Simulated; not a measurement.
Ligand exchange: C2H7GeN + C4H10O → C2H6GeO + C4H11N

Species: C2H7GeN `C[CH2][Ge][NH2]`, singlet; C4H10O (1-butanol) `CCCCO`, singlet; C2H6GeO `C[CH2][Ge][OH]`, singlet; C4H11N `CCCCN`, singlet. The partners trade NH2 for OH: Ge–NH2 and C–OH bonds give way to Ge–OH and C–NH2.

Shapes, held fixed at every level: PBE0-D4/def2-TZVP. Flexible molecules stand in one conformer, not always the lowest. Programs: an electronic-structure code. Electronic energies: no zero-point or thermal term.

| level | kind | ΔE (kJ/mol) | less CCSD(T)/def2-TZVPP |
| --- | --- | --- | --- |
| PBE-D4/def2-TZVPP | GGA | -22.3 | -2.3 |
| r2SCAN-D4/def2-TZVPP | meta-GGA | -20.0 | 0.0 |
| PBE0-D4/def2-TZVPP | global hybrid | -20.4 | -0.4 |
| wB97M-V/def2-TZVPP | range-separated hybrid | -22.9 | -2.9 |
| wB97X-V/def2-TZVPP | range-separated hybrid | -22.3 | -2.3 |
| B2PLYP/def2-TZVPP | double hybrid | -19.9 | +0.1 |
| CCSD/def2-TZVPP | coupled cluster or CI | -19.2 | +0.8 |
| CCSD(T)/def2-TZVPP | coupled cluster or CI | -20.0 | 0.0 |

The highest level, CCSD(T)/def2-TZVPP, gives ΔE = -20.0 kJ/mol; the levels span -22.9 to -19.2. The column of differences is taken from that level and isn't an error. No measured value is set beside it here. Relativity is left out for Ge. Outer-core shells of Ge are correlated, in sets that cover them unevenly.

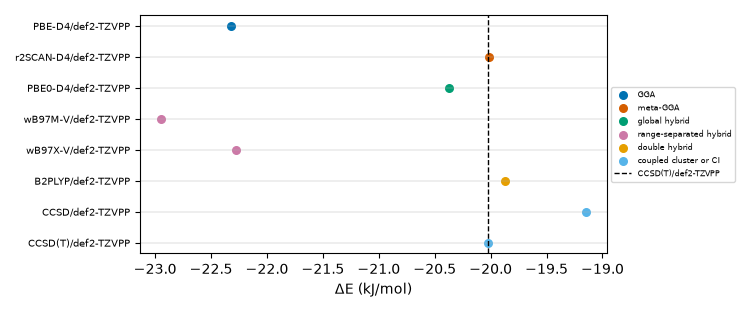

The values of the table, level by level.

Timing: 31 timed runs behind this (inputs of 10 to 16 atoms) took 1.2 s to 16 min of wall time each (median 4 s), on 4 threads of Arm Neoverse V1 or Intel Xeon 6975P-C. For example: PBE-D4/def2-TZVPP single point (4 runs), 1.2 to 3.2 s each; CCSD(T)/def2-TZVPP single point (4 runs), 29 s to 16 min each. The times give a sense of scale, and aren't a controlled comparison. The hosts were shared, so the times are rough. The program was a development build.
